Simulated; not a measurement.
# Single-point calculation, with input and output: Te

Te (I4₁/amd, 2 atoms in the cell), computed with DFT, PBE, norm-conserving pseudopotentials, the program's default files, scalar-relativistic, no spin polarisation.

It belongs to a series of runs on one base structure; here: volume scaled by 1, norm-conserving files.

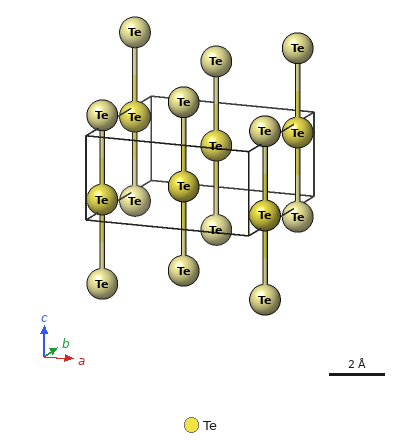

Figure 1. The structure (ball-and-stick view of the cell 2 times as large as that of the calculation, set on its symmetry axes, seen slightly off an axis; neighbours outside the cell are drawn fainter).

**Key numbers**

| quantity | value |
| --- | --- |
| outcome | converged |
| space group (tolerance 0.01 Å) | I4₁/amd (141) |
| electrons treated | 32 |
| free energy | −5926.5696 eV |
| Fermi energy | 9.696 eV |
| pressure | 0.01 GPa |
| largest force (length of the vector) | under 0.001 eV/Å |
| hardware | 1 thread of Arm Neoverse V1, 112 GiB of memory available, shared host |
| wall time | 1.9 min |
| peak memory | 1.1 GiB |

**The input**
```yaml
crystal:
  lattice:
    - [-3.1906821319, 3.1906821319, 1.5804759135]
    - [3.1906821319, -3.1906821319, 1.5804759135]
    - [3.1906821319, 3.1906821319, -1.5804759135]
  atoms:
    - { symbol: Te, position: [-0.375, -0.125, -0.25] }
    - { symbol: Te, position: [0.375, 0.125, 0.25] }
kpoints:
  mp_grid: { grid: [15, 15, 15] }
scf:
  occupations: { method: fermi_dirac, width: 0.08 }
hamiltonian:
  xc: pbe
  pseudopotentials: { kind: nc }
output:
  forces: true
  stress: true
  eigenvalues: true
```

Run as:
```bash
dft run input.yaml --threads 1 --pin off --max-ram 2048MiB --backend cpu --events-out ev --progress --plain --runs-dir out
```

**Output**
```
Engine: dft, aarch64-unknown-linux-gnu
Pseudopotentials: kind: nc
Pseudopotential: Te, nc, valence charge 16, recommended cutoff 1120 eV (normal), Te.nc.paw
Functional definition: PBE
  parameter kappa = 0.804
  parameter beta = 0.06672455060314922
  exchange = pbe_x(kappa = kappa, mu = beta*pi^2/3)
  correlation = pbe_c(beta = beta)
Crystal: 2 atoms, lattice volume = 64.360 Å³
Basis set: ecut = 1120 eV, 5465 PW (Γ), exchange–correlation on 108×108×108 points (8 copies of the dense FFT grid, shifted against one another)
Bands: 20, of which v1, the nominal top of the filled ones, is band 16 counted from 1 (15 counted from 0)
Symmetry: 16 space group operations
Space group: I41/amd (ITA 141), of the structure as read, at distance tolerance 4.0e-5 Å
k-points: 288 of 3375
Non-local potential: Te, projectors of the file, l = 0: 3, l = 1: 3, l = 2: 2, l = 3: 2
Initial density: superposition of atomic densities (chi_scale 0.1, normalization cell)
Initial wavefunctions: pseudopotential atomic-orbital guess
Functional: x = pbe(κ = 0.804, μ = 0.2195149727645171), c = pbe(β = 0.06672455060314922)
SCF iter   1: F=—  HF=-5926.564946 eV  |F-HF|=—  |Δ(HF+E_count)|=         —  Δρ=8.87e-3  dr2=4.27e-2  ethr=3.10e-3  ⟨swp⟩=11.0  Hψ=40974  notcnv=0
preconditioner: auto → Kerker (q_TF=auto, 2.428 Å⁻¹)  [metal: Δε(μ)=0.016 eV  Ē_g=9.193 eV  σ=0.080 eV  W_gap=0.05  n_scr=16 (ndim 8)  ℏωp=16.0 eV  f_vac=0.000  D(μ)=1.46/eV (n_scr^D=8)]
SCF iter   2: F=—  HF=-5926.567476 eV  |F-HF|=—  |Δ(HF+E_count)|=   2.53e-3  Δρ=6.02e-3  dr2=2.00e-2  ethr=1.34e-4  ⟨swp⟩=2.4  Hψ=10855  notcnv=0
SCF iter   3: F=—  HF=-5926.569597 eV  |F-HF|=—  |Δ(HF+E_count)|=   2.12e-3  Δρ=5.31e-4  dr2=1.46e-4  ethr=6.26e-5  ⟨swp⟩=3.3  Hψ=9001  notcnv=0
SCF iter   4: F=—  HF=-5926.569725 eV  |F-HF|=—  |Δ(HF+E_count)|=   1.28e-4  Δρ=2.01e-4  dr2=2.43e-5  ethr=4.55e-7  ⟨swp⟩=3.2  Hψ=12219  notcnv=0
SCF iter   5: F=—  HF=-5926.569572 eV  |F-HF|=—  |Δ(HF+E_count)|=   1.53e-4  Δρ=7.47e-5  dr2=2.03e-6  ethr=7.59e-8  ⟨swp⟩=3.6  Hψ=12949  notcnv=0
SCF iter   6: F=—  HF=-5926.569573 eV  |F-HF|=—  |Δ(HF+E_count)|=   2.97e-7  Δρ=1.95e-5  dr2=3.52e-7  ethr=6.35e-9  ⟨swp⟩=3.1  Hψ=12011  notcnv=0
SCF iter   7: F=-5926.569573 eV  HF=-5926.569573 eV  |F-HF|=8.11e-9  |Δ(HF+E_count)|=   2.03e-7  Δρ=4.17e-6  dr2=1.11e-8  ethr=3.13e-10  ⟨swp⟩=12.1  Hψ=36967  notcnv=0
SCF 1 converged in 7 iterations: F = -5926.569573 eV  dr2 = 1.11e-8
SCF converged after 7 iterations
Free energy (F): -5926.569573 eV
Harris-Foulkes:  -5926.569573 eV  (|F-HF|=8.11e-9)
Internal energy: -5926.539174 eV  (E = F + TS)
E sigma→0 (E₀):  -5926.554374 eV
Entropy (-TS):   -0.030398 eV (-15.199 meV/atom)
Fermi energy:    9.696083 eV
--- Per-component energies (eV) ---
  E_band       = -505.455121
  E_kinetic    = 3488.095759
  E_local      = -4198.772476  (includes V_loc(G=0)·N_el)
  E_nonlocal   = -1900.399478
  E_hartree    = 1481.560457
  E_xc         = -1490.785703
  E_vxc        = -857.500976  (∫ρ·V_xc dr)
  E_ewald      = -3306.237732
  E_smearing   = -0.030398  (= −TS)
  E_closure    = 0.000000  (closes the sum)
  Σ components = -5926.569573   (vs F -5926.569573, Δ=0.00e0)
--- Forces (eV/Å), atoms counted from 1 ---
  atom   1  Te     0.00000000    -0.00000000     0.00000000
  atom   2  Te     0.00000000     0.00000000     0.00000000
  max |Σ_I F_I| component: 2.08e-17 eV/Å
--- Stress (GPa, compression-positive) ---
        0.013588       0.000000       0.000000
        0.000000       0.013588       0.000000
        0.000000       0.000000       0.016142
  P = ⅓ Tr σ = 0.0144 GPa (0.144 kbar)
--- Band table (eV; the first three rows and the last of 288) ---
  k-point 0: bands = ["-27.7378", "-27.7272", "-27.7110", "-27.6968", "-27.6884", "-27.6884", "-27.6874", "-27.6874", "-27.6748", "-27.6517", "-3.9178", "-0.6231", "5.3740", "5.3740", "10.6286", "10.6286", "11.8736", "12.3671", "12.4258", "15.9976"]
  k-point 1: bands = ["-27.7377", "-27.7273", "-27.7105", "-27.6966", "-27.6885", "-27.6883", "-27.6874", "-27.6872", "-27.6750", "-27.6522", "-3.8924", "-0.6792", "5.4065", "5.4118", "10.4717", "10.4868", "11.9843", "12.3890", "12.4184", "16.1853"]
  k-point 2: bands = ["-27.7376", "-27.7279", "-27.7092", "-27.6959", "-27.6889", "-27.6881", "-27.6873", "-27.6866", "-27.6756", "-27.6538", "-3.8163", "-0.8399", "5.5039", "5.5230", "10.0737", "10.1141", "12.3104", "12.3981", "12.4201", "16.6715"]
  k-point 287: bands = ["-27.7353", "-27.7352", "-27.6887", "-27.6884", "-27.6874", "-27.6873", "-27.6853", "-27.6850", "-27.6789", "-27.6784", "-2.3066", "-2.2664", "3.8368", "3.8838", "11.7554", "11.8952", "11.9867", "12.0159", "18.2385", "18.3766"]
```
